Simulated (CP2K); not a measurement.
# Core excitations of hydroxide trihydrate, part 2 of 2

Aim: the absorption lines of gas-phase hydroxide trihydrate (O K edge), atom by atom, and how they depend on functional, basis and the core-level correction.

CP2K 2026.2; core excitations of hydroxide trihydrate by linear-response TDDFT with core-valence separation.

So far. Step 2 (Geometry): The optimisation converged. Bond lengths (Å): O–H 0.968 to 1.018.

## (4) GW2X correction, O K edge

Level of this step: core excitations by linear-response TDDFT with core-valence separation, all-electron GAPW, PBEh(45%), GW2X correction of the core level (CP2K).

Changed: GW2X switched on. The orbitals of the earlier run with this functional and basis are copied in, so most of the SCF is skipped.

File run.inp:

```
&GLOBAL
  PROJECT mol
  RUN_TYPE ENERGY
  PRINT_LEVEL LOW
  PREFERRED_DIAG_LIBRARY SCALAPACK
&END GLOBAL
&FORCE_EVAL
  &DFT
    BASIS_SET_FILE_NAME EMSL_BASIS_SETS
    POTENTIAL_FILE_NAME POTENTIAL
    AUTO_BASIS RI_XAS MEDIUM
    CHARGE -1
    &MGRID
      CUTOFF 300
      REL_CUTOFF 50
      NGRIDS 5
    &END MGRID
    &QS
      METHOD GAPW
    &END QS
    &POISSON
      PERIODIC NONE
      PSOLVER WAVELET
    &END POISSON
    &SCF
      SCF_GUESS RESTART
      EPS_SCF 1.0E-07
      MAX_SCF 60
    &END SCF
    &XC
      &XC_FUNCTIONAL
        &HYB_GGA_XC_PBEH
          _BETA 0.45
        &END HYB_GGA_XC_PBEH
      &END XC_FUNCTIONAL
      &HF
        FRACTION 0.45
        &MEMORY
          MAX_MEMORY 4800
        &END MEMORY
      &END HF
    &END XC
    &XAS_TDP
      &DONOR_STATES
        DEFINE_EXCITED BY_INDEX
        ATOM_LIST 1 2 3 4
        STATE_TYPES 1s 1s 1s 1s
        N_SEARCH 4
        LOCALIZE
      &END DONOR_STATES
      TAMM_DANCOFF T
      N_EXCITED 24
      GRID O 150 200
      &KERNEL
        RI_REGION 3
        &XC_FUNCTIONAL
          &HYB_GGA_XC_PBEH
            _BETA 0.45
          &END HYB_GGA_XC_PBEH
        &END XC_FUNCTIONAL
        &EXACT_EXCHANGE
          FRACTION 0.45
        &END EXACT_EXCHANGE
      &END KERNEL
      &GW2X
      &END GW2X
    &END XAS_TDP
    &LOCALIZE
    &END LOCALIZE
  &END DFT
  &SUBSYS
    &CELL
      ABC 12 12 12
      PERIODIC NONE
    &END CELL
    &TOPOLOGY
      &CENTER_COORDINATES
      &END CENTER_COORDINATES
    &END TOPOLOGY
    &COORD
      O    -0.365130   -1.327942   -0.320876
      O    -1.007536    0.590681    1.421114
      O     1.754153    0.040085    0.417882
      O    -0.273481    1.054347   -1.431180
      H    -0.612225   -2.238757   -0.537926
      H    -0.990924   -0.246155    0.848192
      H    -0.041423    0.702716    1.531392
      H     1.084706   -0.693926    0.202813
      H     1.488896    0.679132   -0.274067
      H    -0.688700    1.383763   -0.609144
      H    -0.348335    0.056056   -1.248200
    &END COORD
    &KIND O
      BASIS_SET aug-cc-pVDZ
      POTENTIAL ALL
    &END KIND
    &KIND H
      BASIS_SET aug-cc-pVDZ
      POTENTIAL ALL
    &END KIND
  &END SUBSYS
&END FORCE_EVAL
```

The run is started by

```console
> OMP_NUM_THREADS=2 cp2k.psmp -i run.inp -o run.out
```

Numbers of over 12 decimals in the logs are rounded to 6 here.

The program printed:

```text
 [... SCF ...]
 Total energy:                                              -304.915211
 [...]
  # Start of calculations for donor state of type 1s for atom   2 of kind O
    The following localized MO(s) have been associated with the donor state(s)
    based on the overlap with the components of a minimal STO basis:
                                             Spin   MO index     overlap(sum)
                                                1          1          0.99745
    The next best overlap for spin 1 is 0.00000 for MO with index    1
    Mulliken population analysis retricted to the associated MO(s) yields:
                                                  Spin  MO index     charge
                                                     1         1      0.998
    - GW2X correction for donor MO with spin  1 and MO index    1:
                             iteration                convergence (eV)
                                     1                       16.853468
                                     2                        4.012706
                                     3                        0.083889
                                     4                        0.000031
      Final GW2X shift for this donor MO (eV):   5.556370
    Calculations done:
    First singlet XAS excitation energy (eV):                534.863215
    Ionization potentials for XPS (GW2X):                    533.259714
  # Start of calculations for donor state of type 1s for atom   3 of kind O
    The following localized MO(s) have been associated with the donor state(s)
    based on the overlap with the components of a minimal STO basis:
                                             Spin   MO index     overlap(sum)
                                                1          3          0.99741
    The next best overlap for spin 1 is 0.00000 for MO with index    1
    Mulliken population analysis retricted to the associated MO(s) yields:
                                                  Spin  MO index     charge
                                                     1         3      0.998
    - GW2X correction for donor MO with spin  1 and MO index    3:
                             iteration                convergence (eV)
[...]
Final GW2X shift for this donor MO (eV):   5.515981
    Calculations done:
    First singlet XAS excitation energy (eV):                534.709139
    Ionization potentials for XPS (GW2X):                    533.049029
  # Computing the RI 3-center Exchange integrals for batch    2(/   2) of 2 atoms of kind: O
  # Start of calculations for donor state of type 1s for atom   1 of kind O
    The following localized MO(s) have been associated with the donor state(s)
    based on the overlap with the components of a minimal STO basis:
                                             Spin   MO index     overlap(sum)
                                                1          4          0.99742
    The next best overlap for spin 1 is 0.00000 for MO with index    1
    Mulliken population analysis retricted to the associated MO(s) yields:
                                                  Spin  MO index     charge
                                                     1         4      0.998
    - GW2X correction for donor MO with spin  1 and MO index    4:
                             iteration                convergence (eV)
[...]
Final GW2X shift for this donor MO (eV):   4.291146
    Calculations done:
    First singlet XAS excitation energy (eV):                531.584285
    Ionization potentials for XPS (GW2X):                    530.425962
  # Start of calculations for donor state of type 1s for atom   4 of kind O
    The following localized MO(s) have been associated with the donor state(s)
    based on the overlap with the components of a minimal STO basis:
                                             Spin   MO index     overlap(sum)
                                                1          2          0.99742
    The next best overlap for spin 1 is 0.00000 for MO with index    1
    Mulliken population analysis retricted to the associated MO(s) yields:
                                                  Spin  MO index     charge
                                                     1         2      0.998
    - GW2X correction for donor MO with spin  1 and MO index    2:
                             iteration                convergence (eV)
[...]
3                        0.084860
                                     4                        0.000032
      Final GW2X shift for this donor MO (eV):   5.524510
    Calculations done:
    First singlet XAS excitation energy (eV):                534.765175
    Ionization potentials for XPS (GW2X):                    533.145151
  !===========================================================================!
  !     End of TDDFPT driven X-rays absorption spectroscopy calculations      !
  !===========================================================================!
 ENERGY| Total FORCE_EVAL ( QS ) energy [hartree]           -303.592853
```

The job ended after 25 s (2 threads of Arm Neoverse V2, shared host; peak memory 1.4 GiB).

The closing ENERGY line (-303.593 Ha) differs from the SCF total energy (-304.915 Ha); it is printed after the GW2X step and isn't used here.

Against PBEh(45%) in aug-cc-pVDZ, the leading lines move by +4.29 eV (O1, to 531.58), +5.55 eV (O2, to 534.86), +5.52 eV (O3, to 534.71) and +5.52 eV (O4, to 534.76).

| atom | GW2X shift (eV) | core ionisation energy (eV) | leading line (eV) | term value (eV) |
| --- | --- | --- | --- | --- |
| O1 | 4.29 | 530.43 | 531.58 | -1.15 |
| O2 | 5.56 | 533.26 | 534.86 | -1.60 |
| O3 | 5.52 | 533.05 | 534.71 | -1.66 |
| O4 | 5.52 | 533.15 | 534.76 | -1.61 |

## (5) Another functional, O K edge

Changed: functional from PBEh(45%) to PBE0.

File run.inp:

```
&GLOBAL
  PROJECT mol
  RUN_TYPE ENERGY
  PRINT_LEVEL LOW
  PREFERRED_DIAG_LIBRARY SCALAPACK
&END GLOBAL
&FORCE_EVAL
  &DFT
    BASIS_SET_FILE_NAME EMSL_BASIS_SETS
    POTENTIAL_FILE_NAME POTENTIAL
    AUTO_BASIS RI_XAS MEDIUM
    CHARGE -1
    &MGRID
      CUTOFF 300
      REL_CUTOFF 50
      NGRIDS 5
    &END MGRID
    &QS
      METHOD GAPW
    &END QS
    &POISSON
      PERIODIC NONE
      PSOLVER WAVELET
    &END POISSON
    &SCF
      SCF_GUESS ATOMIC
      EPS_SCF 1.0E-07
      MAX_SCF 60
    &END SCF
    &XC
      &XC_FUNCTIONAL
        &HYB_GGA_XC_PBEH
        &END HYB_GGA_XC_PBEH
      &END XC_FUNCTIONAL
      &HF
        FRACTION 0.25
        &MEMORY
          MAX_MEMORY 4800
        &END MEMORY
      &END HF
    &END XC
    &XAS_TDP
      &DONOR_STATES
        DEFINE_EXCITED BY_INDEX
        ATOM_LIST 1 2 3 4
        STATE_TYPES 1s 1s 1s 1s
        N_SEARCH 4
        LOCALIZE
      &END DONOR_STATES
      TAMM_DANCOFF T
      N_EXCITED 24
      GRID O 150 200
      &KERNEL
        RI_REGION 3
        &XC_FUNCTIONAL
          &HYB_GGA_XC_PBEH
          &END HYB_GGA_XC_PBEH
        &END XC_FUNCTIONAL
        &EXACT_EXCHANGE
          FRACTION 0.25
        &END EXACT_EXCHANGE
      &END KERNEL
    &END XAS_TDP
    &LOCALIZE
    &END LOCALIZE
  &END DFT
  &SUBSYS
    &CELL
      ABC 12 12 12
      PERIODIC NONE
    &END CELL
    &TOPOLOGY
      &CENTER_COORDINATES
      &END CENTER_COORDINATES
    &END TOPOLOGY
    &COORD
      O    -0.365130   -1.327942   -0.320876
      O    -1.007536    0.590681    1.421114
      O     1.754153    0.040085    0.417882
      O    -0.273481    1.054347   -1.431180
      H    -0.612225   -2.238757   -0.537926
      H    -0.990924   -0.246155    0.848192
      H    -0.041423    0.702716    1.531392
      H     1.084706   -0.693926    0.202813
      H     1.488896    0.679132   -0.274067
      H    -0.688700    1.383763   -0.609144
      H    -0.348335    0.056056   -1.248200
    &END COORD
    &KIND O
      BASIS_SET aug-cc-pVDZ
      POTENTIAL ALL
    &END KIND
    &KIND H
      BASIS_SET aug-cc-pVDZ
      POTENTIAL ALL
    &END KIND
  &END SUBSYS
&END FORCE_EVAL
```

The program printed:

```text
 [... SCF ...]
 Total energy:                                              -304.915659
 [...]
  # Start of calculations for donor state of type 1s for atom   2 of kind O
    The following localized MO(s) have been associated with the donor state(s)
    based on the overlap with the components of a minimal STO basis:
                                             Spin   MO index     overlap(sum)
                                                1          1          0.99703
[...]
Mulliken population analysis retricted to the associated MO(s) yields:
                                                  Spin  MO index     charge
                                                     1         2      0.997
    Calculations done:
    First singlet XAS excitation energy (eV):                520.133885
  !===========================================================================!
  !     End of TDDFPT driven X-rays absorption spectroscopy calculations      !
  !===========================================================================!
 ENERGY| Total FORCE_EVAL ( QS ) energy [hartree]           -304.915659
```

The job ended after 48 s (2 threads; peak memory 1.4 GiB).

Against PBEh(45%) in aug-cc-pVDZ, the leading line moves by -8.79 eV, to 518.50 eV; the strength of O1's goes from 0.0090 to 0.0036. For O2, O3 and O4 the rule picks another line of the list in the two runs, so no shift is given. The next line of O1 over the strength cut lies 0.84 eV higher, against 1.38.

## (6) Another basis, O K edge

Changed: basis from aug-cc-pVDZ to 6-311G**.

File run.inp:

```
&GLOBAL
  PROJECT mol
  RUN_TYPE ENERGY
  PRINT_LEVEL LOW
  PREFERRED_DIAG_LIBRARY SCALAPACK
&END GLOBAL
&FORCE_EVAL
  &DFT
    BASIS_SET_FILE_NAME EMSL_BASIS_SETS
    POTENTIAL_FILE_NAME POTENTIAL
    AUTO_BASIS RI_XAS MEDIUM
    CHARGE -1
    &MGRID
      CUTOFF 300
      REL_CUTOFF 50
      NGRIDS 5
    &END MGRID
    &QS
      METHOD GAPW
    &END QS
    &POISSON
      PERIODIC NONE
      PSOLVER WAVELET
    &END POISSON
    &SCF
      SCF_GUESS ATOMIC
      EPS_SCF 1.0E-07
      MAX_SCF 60
    &END SCF
    &XC
      &XC_FUNCTIONAL
        &HYB_GGA_XC_PBEH
          _BETA 0.45
        &END HYB_GGA_XC_PBEH
      &END XC_FUNCTIONAL
      &HF
        FRACTION 0.45
        &MEMORY
          MAX_MEMORY 4800
        &END MEMORY
      &END HF
    &END XC
    &XAS_TDP
      &DONOR_STATES
        DEFINE_EXCITED BY_INDEX
        ATOM_LIST 1 2 3 4
        STATE_TYPES 1s 1s 1s 1s
        N_SEARCH 4
        LOCALIZE
      &END DONOR_STATES
      TAMM_DANCOFF T
      N_EXCITED 24
      GRID O 150 200
      &KERNEL
        RI_REGION 3
        &XC_FUNCTIONAL
          &HYB_GGA_XC_PBEH
            _BETA 0.45
          &END HYB_GGA_XC_PBEH
        &END XC_FUNCTIONAL
        &EXACT_EXCHANGE
          FRACTION 0.45
        &END EXACT_EXCHANGE
      &END KERNEL
    &END XAS_TDP
    &LOCALIZE
    &END LOCALIZE
  &END DFT
  &SUBSYS
    &CELL
      ABC 12 12 12
      PERIODIC NONE
    &END CELL
    &TOPOLOGY
      &CENTER_COORDINATES
      &END CENTER_COORDINATES
    &END TOPOLOGY
    &COORD
      O    -0.365130   -1.327942   -0.320876
      O    -1.007536    0.590681    1.421114
      O     1.754153    0.040085    0.417882
      O    -0.273481    1.054347   -1.431180
      H    -0.612225   -2.238757   -0.537926
      H    -0.990924   -0.246155    0.848192
      H    -0.041423    0.702716    1.531392
      H     1.084706   -0.693926    0.202813
      H     1.488896    0.679132   -0.274067
      H    -0.688700    1.383763   -0.609144
      H    -0.348335    0.056056   -1.248200
    &END COORD
    &KIND O
      BASIS_SET 6-311G**
      POTENTIAL ALL
    &END KIND
    &KIND H
      BASIS_SET 6-311G**
      POTENTIAL ALL
    &END KIND
  &END SUBSYS
&END FORCE_EVAL
```

The program printed:

```text
 [... SCF ...]
 Total energy:                                              -304.937006
 [...]
  # Start of calculations for donor state of type 1s for atom   2 of kind O
    The following localized MO(s) have been associated with the donor state(s)
    based on the overlap with the components of a minimal STO basis:
                                             Spin   MO index     overlap(sum)
                                                1          1          0.99951
[...]
Mulliken population analysis retricted to the associated MO(s) yields:
                                                  Spin  MO index     charge
                                                     1         2      1.000
    Calculations done:
    First singlet XAS excitation energy (eV):                529.717930
  !===========================================================================!
  !     End of TDDFPT driven X-rays absorption spectroscopy calculations      !
  !===========================================================================!
 ENERGY| Total FORCE_EVAL ( QS ) energy [hartree]           -304.937006
```

The job ended after 32 s (2 threads; peak memory 1.1 GiB).

Against PBEh(45%) in aug-cc-pVDZ, the leading lines move by +0.08 eV (O1, to 527.37), +0.46 eV (O2, to 529.77), +0.56 eV (O3, to 529.75) and +0.48 eV (O4, to 529.72); the strength of O1's goes from 0.0090 to 0.0207. The next line of O1 over the strength cut lies 2.62 eV higher, against 1.38.

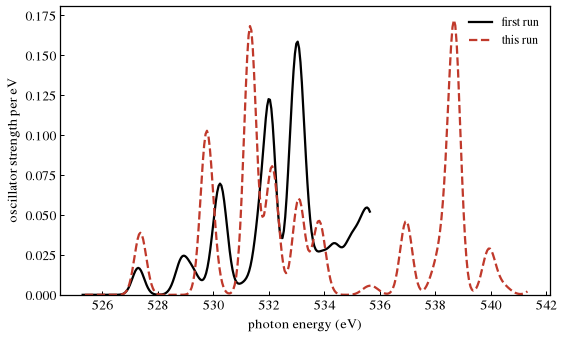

This run beside the first.

## (7) The O K edge level by level

```
           level  exact exchange (%)  O1 (eV)  O2 (eV)  O3 (eV)  O4 (eV)
            PBE0                  25   518.50  523.41*  523.31*  523.35*
       PBEh(45%)                  45   527.29   529.31   529.19   529.24
PBEh(45%) + GW2X                  45   531.58   534.86   534.71   534.76
```

Leading lines; a star marks one with a weaker line over the strength cut below it.

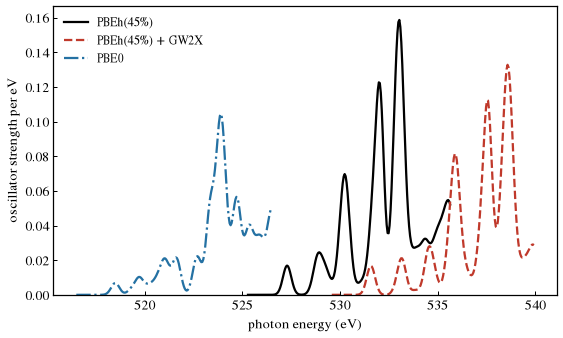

The spectrum at each level.

## (8) Summary of results

```json
{
  "O 1s ionisation energy, PBEh(45%) + GW2X": "O1 530.43, O2 533.26, O3 533.05 and O4 533.15 eV",
  "O K edge, leading lines, PBEh(45%) + GW2X": "O1 531.58 eV, O2 534.86 eV, O3 534.71 eV and O4 534.76 eV"
}
```

What this shows: At the O K edge the leading line of O1 moves from 518.5 eV (PBE0) to 527.3 eV (PBEh(45%)); with GW2X it lies at 531.6 eV (PBEh(45%)). At PBEh(45%) + GW2X the leading lines run from O1 (bonded to H, takes 3 H bonds) to O2 (bonded to 2 H, gives 2 H bonds, takes 1) over 3.28 eV. Lines are vertical, at one geometry, with no vibrational structure. GW2X ionisation energies and lines can be off by 1 to 2 eV either way, and a good line position may hide errors that cancel. These values hold no scalar relativity, about 0.4 eV for O 1s. Rydberg lines, and the discretised continuum above threshold, depend on the basis and the box. This is one low-energy arrangement of the cluster, relaxed without a dispersion correction; others exist. The ion (charge -1) is isolated, with no counter-ion or solvent. In an isolated anion many lines lie above the ionisation threshold and are held only by the finite basis.

[Banner, clock and machine lines of the logs are left out without a mark of their own.]

[Logs are printed without paths, hosts, clocks, repeated set-up lines and the standing remarks that a program may print on its own settings, such as how far it seeks lower states.]

[Hosts, paths, dates, database ids (printed as entryN), source tags and the programs' standing remarks are cut or masked in the printed files.]
